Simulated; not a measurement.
## C₅H₆MoN₂O₂: geometry relaxation (part 2 of 2)

Continued. System: C₅H₆MoN₂O₂ (MoCp(NO)2H), multiplicity 3. Method: UKS PBE0-D4/def2-SVP. The geometry: PBE0-D4/def2-SVP start.

Geometry of the input (Å):
```
Mo 0.0147  0.0181  -0.8752
C  -1.2735  0.0848  1.1200
C  -0.2378  1.0580  1.2219
C  1.0076  0.3739  1.2294
C  0.7425  -1.0229  1.1329
C  -0.6648  -1.1969  1.0646
H  -2.3438  0.2863  1.0966
H  -0.3773  2.1359  1.2955
H  1.9914  0.8347  1.3101
H  1.4870  -1.8181  1.1211
H  -1.1871  -2.1485  0.9879
N  1.4451  -0.1325  -1.9763
O  2.4113  -0.2123  -2.6153
N  -0.8498  1.1557  -1.9886
O  -1.4147  1.9369  -2.6358
H  -0.7508  -1.3532  -1.4889
```

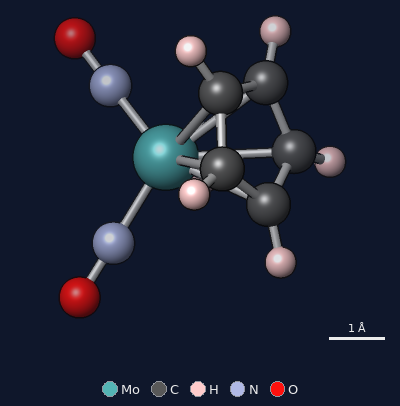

**Figure 1.** The geometry at step 4 of the log (ball-and-stick view, seen at a tilt).

What the program printed, continued
```
relax step   8: F+E_penalty+E_count = -14187.89221588 eV  Δ(F+E_penalty+E_count) = -1.365e-4 eV  max|allowed force component| = 1.896e-2 eV/Å  Δτ_max = 0.0048 Å  (25 SCF iters, accepted)
Total energy: -14187.89226931 eV, -521.3954239984 hartree
Atom 0 at     0.104307     0.178403    -0.869082 Å, force     0.009595     0.018960     0.003954 eV/Å
Atom 1 at    -1.258444     0.118079     1.054062 Å, force    -0.007280    -0.002514    -0.005743 eV/Å
Atom 2 at    -0.230847     1.076478     1.240415 Å, force     0.002673    -0.003462     0.000041 eV/Å
Atom 3 at     1.021817     0.384291     1.248485 Å, force    -0.004188    -0.000270     0.000561 eV/Å
Atom 4 at     0.759140    -0.996894     1.067551 Å, force     0.002620    -0.007046    -0.005926 eV/Å
Atom 5 at    -0.645964    -1.158455     0.924267 Å, force     0.003280     0.007956     0.004342 eV/Å
Atom 6 at    -2.325611     0.323818     0.988094 Å, force    -0.000212     0.001046     0.000427 eV/Å
Atom 7 at    -0.371692     2.149286     1.368981 Å, force    -0.001224    -0.000403    -0.000786 eV/Å
Atom 8 at     2.003739     0.836704     1.384332 Å, force     0.000325    -0.001401    -0.000757 eV/Å
Atom 9 at     1.501975    -1.791129     1.013510 Å, force     0.000823     0.000250     0.000384 eV/Å
Atom 10 at    -1.166632    -2.102480     0.776833 Å, force    -0.000350    -0.000490     0.001981 eV/Å
Atom 11 at     1.579849    -0.268965    -1.902314 Å, force     0.001459    -0.010516    -0.000987 eV/Å
Atom 12 at     2.559708    -0.591846    -2.464462 Å, force     0.002438     0.003516     0.000777 eV/Å
Atom 13 at    -1.044467     1.190484    -1.918499 Å, force    -0.009396    -0.005061    -0.001065 eV/Å
Atom 14 at    -1.829817     1.849820    -2.492004 Å, force     0.001502     0.003671     0.001014 eV/Å
Atom 15 at    -0.657053    -1.197608    -1.420180 Å, force    -0.002063    -0.004235     0.001784 eV/Å
Dipole moment:    -0.021664    -0.029145     0.907354 e Å
Checks for a lower state left out: stability, starts, cluster_reference, orbital_swaps, neighbouring_geometries, increment
```

Trajectory as extended XYZ (Å, eV, eV/Å), 8 frames, from step=1 to step=8
```
16
Properties=species:S:1:pos:R:3:forces:R:3 step=1 energy=-14187.48023
Mo    0.0147    0.0181   -0.8752    0.5215   0.9410   0.6703
C    -1.2735    0.0848    1.1200   -0.0530   0.0820   0.1774
C    -0.2378    1.0580    1.2219   -0.4300  -0.2305  -0.1677
C     1.0076    0.3739    1.2294    0.0297  -0.4906  -0.1665
C     0.7425   -1.0229    1.1329    0.0919  -0.0042   0.1846
C    -0.6648   -1.1969    1.0646    0.0131   0.0141  -0.1018
H    -2.3438    0.2863    1.0966    0.0193   0.0059  -0.0160
H    -0.3773    2.1359    1.2955   -0.0167   0.0140  -0.0496
H     1.9914    0.8347    1.3101    0.0221  -0.0073  -0.0501
H     1.4870   -1.8181    1.1211   -0.0060   0.0187  -0.0174
H    -1.1871   -2.1485    0.9879   -0.0008  -0.0019   0.0081
N     1.4451   -0.1325   -1.9763    0.2109  -1.1577   0.5825
O     2.4113   -0.2123   -2.6153    1.3376   0.0652  -0.9115
N    -0.8498    1.1557   -1.9886   -1.1034  -0.4202   0.5751
O    -1.4147    1.9369   -2.6358   -0.6354   1.1749  -0.9255
H    -0.7508   -1.3532   -1.4889   -0.0010  -0.0034   0.2081
16
Properties=species:S:1:pos:R:3:forces:R:3 step=2 energy=-14187.82006
Mo    0.0832    0.1407   -0.8883   -0.4209  -0.7555   0.1269
C    -1.2770    0.0823    1.1067    0.1645   0.1605  -0.1882
C    -0.2439    1.0516    1.2158   -0.2656   0.1010  -0.0206
C     1.0055    0.3650    1.2236    0.2257  -0.1705  -0.0202
C     0.7422   -1.0276    1.1205    0.0468   0.2181  -0.1898
C    -0.6636   -1.1953    1.0135    0.0645   0.1121  -0.0330
H    -2.3469    0.2836    1.0804    0.0079   0.0003  -0.0581
H    -0.3843    2.1296    1.2904   -0.0041  -0.0016   0.0614
H     1.9900    0.8250    1.3051    0.0010  -0.0045   0.0622
H     1.4863   -1.8226    1.1056   -0.0040   0.0058  -0.0565
H    -1.1861   -2.1471    0.9382   -0.0001  -0.0009  -0.0779
N     1.5547   -0.2144   -1.9552    0.1810   0.0264   0.1242
O     2.5355   -0.3651   -2.5868   -0.1170  -0.0817   0.0567
N    -0.9775    1.2070   -1.9691   -0.0754   0.1662   0.1239
O    -1.6107    1.9634   -2.6098   -0.0100  -0.1413   0.0555
H    -0.7075   -1.2761   -1.3907    0.2057   0.3655   0.0336
16
Properties=species:S:1:pos:R:3:forces:R:3 step=3 energy=-14187.86884
Mo    0.0764    0.1285   -0.8827   -0.0075  -0.0116   0.2490
C    -1.2691    0.0993    1.0810    0.0766   0.0418  -0.0116
C    -0.2379    1.0652    1.2165   -0.1071   0.0164  -0.0130
C     1.0142    0.3766    1.2242    0.0711  -0.0838  -0.0088
C     0.7522   -1.0127    1.0950   -0.0056   0.0875  -0.0123
C    -0.6548   -1.1790    0.9928   -0.0087  -0.0164  -0.2103
H    -2.3377    0.3027    1.0243    0.0184  -0.0089   0.0106
H    -0.3791    2.1414    1.3162    0.0046  -0.0117  -0.0049
H     1.9977    0.8344    1.3310   -0.0120  -0.0031  -0.0048
H     1.4971   -1.8062    1.0504   -0.0173   0.0100   0.0104
H    -1.1760   -2.1282    0.8746    0.0144   0.0268   0.0105
N     1.5666   -0.2598   -1.9127    0.0809   0.0839  -0.1246
O     2.5563   -0.4420   -2.5218   -0.1111  -0.0764   0.1125
N    -1.0237    1.1923   -1.9271    0.0271   0.1122  -0.1256
O    -1.6893    1.9393   -2.5458   -0.0072  -0.1357   0.1134
H    -0.6929   -1.2520   -1.4161   -0.0166  -0.0310   0.0095
16
Properties=species:S:1:pos:R:3:forces:R:3 step=4 energy=-14187.87932
Mo    0.0834    0.1408   -0.8752    0.0022   0.0083   0.1565
C    -1.2643    0.1070    1.0715    0.0344   0.0401  -0.0267
C    -0.2351    1.0714    1.2233   -0.0655  -0.0164   0.0233
C     1.0182    0.3815    1.2313    0.0220  -0.0662   0.0249
C     0.7557   -1.0051    1.0856    0.0176   0.0529  -0.0262
C    -0.6499   -1.1699    0.9586   -0.0296  -0.0482  -0.0427
H    -2.3325    0.3105    1.0122    0.0106  -0.0035   0.0004
H    -0.3768    2.1461    1.3362    0.0029  -0.0107  -0.0099
H     2.0010    0.8374    1.3516   -0.0105  -0.0039  -0.0103
H     1.4999   -1.7988    1.0386   -0.0084   0.0065   0.0000
H    -1.1703   -2.1170    0.8214    0.0172   0.0320   0.0394
N     1.5679   -0.2740   -1.9027    0.0653   0.1180  -0.1314
O     2.5557   -0.4884   -2.5032   -0.0592  -0.0855   0.0752
N    -1.0377    1.1846   -1.9174    0.0645   0.1185  -0.1329
O    -1.7307    1.9124   -2.5279   -0.0403  -0.0983   0.0772
H    -0.6845   -1.2385   -1.4041   -0.0232  -0.0436  -0.0169
16
Properties=species:S:1:pos:R:3:forces:R:3 step=5 energy=-14187.88635
Mo    0.0937    0.1592   -0.8686   -0.0165  -0.0227   0.0068
C    -1.2604    0.1142    1.0586   -0.0055  -0.0099   0.0301
C    -0.2335    1.0749    1.2347    0.0220  -0.0203   0.0062
C     1.0209    0.3836    1.2429   -0.0277   0.0060   0.0062
C     0.7589   -0.9990    1.0728   -0.0032  -0.0074   0.0296
C    -0.6465   -1.1627    0.9349   -0.0178  -0.0252   0.0261
H    -2.3279    0.3183    0.9931    0.0006   0.0001   0.0043
H    -0.3756    2.1482    1.3589    0.0023  -0.0044  -0.0090
H     2.0029    0.8374    1.3746   -0.0052  -0.0008  -0.0092
H     1.5025   -1.7926    1.0198   -0.0005   0.0002   0.0040
H    -1.1671   -2.1089    0.7973    0.0097   0.0177   0.0039
N     1.5709   -0.2794   -1.8996    0.0995   0.1054  -0.1165
O     2.5552   -0.5377   -2.4890   -0.0843  -0.0584   0.0744
N    -1.0456    1.1821   -1.9147    0.0349   0.1438  -0.1204
O    -1.7754    1.8826   -2.5145   -0.0010  -0.1087   0.0796
H    -0.6729   -1.2202   -1.4011   -0.0073  -0.0155  -0.0160
16
Properties=species:S:1:pos:R:3:forces:R:3 step=6 energy=-14187.89076
Mo    0.1018    0.1738   -0.8669    0.0036   0.0128  -0.0450
C    -1.2580    0.1180    1.0550   -0.0325  -0.0217  -0.0122
C    -0.2319    1.0768    1.2412    0.0438  -0.0166   0.0026
C     1.0222    0.3846    1.2494   -0.0365   0.0272   0.0014
C     0.7598   -0.9958    1.0690    0.0013  -0.0377  -0.0126
C    -0.6450   -1.1583    0.9197    0.0004   0.0067   0.0845
H    -2.3251    0.3225    0.9877   -0.0056   0.0052   0.0013
H    -0.3735    2.1496    1.3688   -0.0009   0.0000   0.0007
H     2.0040    0.8374    1.3846    0.0000  -0.0009   0.0006
H     1.5026   -1.7898    1.0140    0.0069  -0.0022   0.0012
H    -1.1653   -2.1028    0.7751   -0.0008  -0.0015  -0.0007
N     1.5770   -0.2760   -1.8996    0.1171   0.0142  -0.0954
O     2.5579   -0.5808   -2.4732   -0.1269   0.0112   0.0869
N    -1.0476    1.1865   -1.9151   -0.0542   0.1125  -0.1019
O    -1.8168    1.8581   -2.4999    0.0833  -0.1100   0.0950
H    -0.6619   -1.2038   -1.4099    0.0011   0.0007  -0.0065
16
Properties=species:S:1:pos:R:3:forces:R:3 step=7 energy=-14187.89208
Mo    0.1055    0.1805   -0.8685   -0.0121  -0.0178   0.0009
C    -1.2584    0.1188    1.0520   -0.0038  -0.0258   0.0087
C    -0.2315    1.0764    1.2416    0.0319   0.0044  -0.0026
C     1.0219    0.3841    1.2497   -0.0129   0.0285  -0.0031
C     0.7601   -0.9963    1.0657   -0.0187  -0.0163   0.0084
C    -0.6452   -1.1577    0.9217    0.0051   0.0118   0.0112
H    -2.3256    0.3240    0.9852   -0.0009   0.0015   0.0009
H    -0.3726    2.1490    1.3712    0.0005   0.0010   0.0004
H     2.0036    0.8366    1.3867    0.0004   0.0008   0.0003
H     1.5029   -1.7904    1.0109    0.0014  -0.0002   0.0009
H    -1.1658   -2.1020    0.7764   -0.0030  -0.0055  -0.0081
N     1.5799   -0.2715   -1.9011    0.0528  -0.0031  -0.0399
O     2.5592   -0.5944   -2.4657   -0.0495   0.0116   0.0330
N    -1.0463    1.1900   -1.9172   -0.0327   0.0457  -0.0429
O    -1.8308    1.8496   -2.4930    0.0393  -0.0399   0.0368
H    -0.6570   -1.1966   -1.4155    0.0024   0.0032  -0.0049
16
Properties=species:S:1:pos:R:3:forces:R:3 step=8 energy=-14187.89222
Mo    0.1043    0.1784   -0.8691    0.0096   0.0190   0.0040
C    -1.2584    0.1181    1.0541   -0.0073  -0.0025  -0.0057
C    -0.2308    1.0765    1.2404    0.0027  -0.0035   0.0000
C     1.0218    0.3843    1.2485   -0.0042  -0.0003   0.0006
C     0.7591   -0.9969    1.0676    0.0026  -0.0070  -0.0059
C    -0.6460   -1.1585    0.9243    0.0033   0.0080   0.0043
H    -2.3256    0.3238    0.9881   -0.0002   0.0010   0.0004
H    -0.3717    2.1493    1.3690   -0.0012  -0.0004  -0.0008
H     2.0037    0.8367    1.3843    0.0003  -0.0014  -0.0008
H     1.5020   -1.7911    1.0135    0.0008   0.0003   0.0004
H    -1.1666   -2.1025    0.7768   -0.0003  -0.0005   0.0020
N     1.5798   -0.2690   -1.9023    0.0015  -0.0105  -0.0010
O     2.5597   -0.5918   -2.4645    0.0024   0.0035   0.0008
N    -1.0445    1.1905   -1.9185   -0.0094  -0.0051  -0.0011
O    -1.8298    1.8498   -2.4920    0.0015   0.0037   0.0010
H    -0.6571   -1.1976   -1.4202   -0.0021  -0.0042   0.0018
```

Summary

- outcome: converged
- total energy: −14187.8923 eV
- mean-field energy: −14187.4353 eV
- dispersion energy: −0.4569 eV
- ⟨S²⟩: 2.168
- HOMO (either spin): −5.24 eV
- LUMO (either spin): −3.55 eV
- largest force (length of the vector) at the end: 0.022 eV/Å
- dipole moment: 4.36 D
- hardware: 4 threads of Arm Neoverse V2, 23 GiB of memory available, shared host
- wall time: 66 s (CPU time 4.2 min)
- peak memory: 0.8 GiB
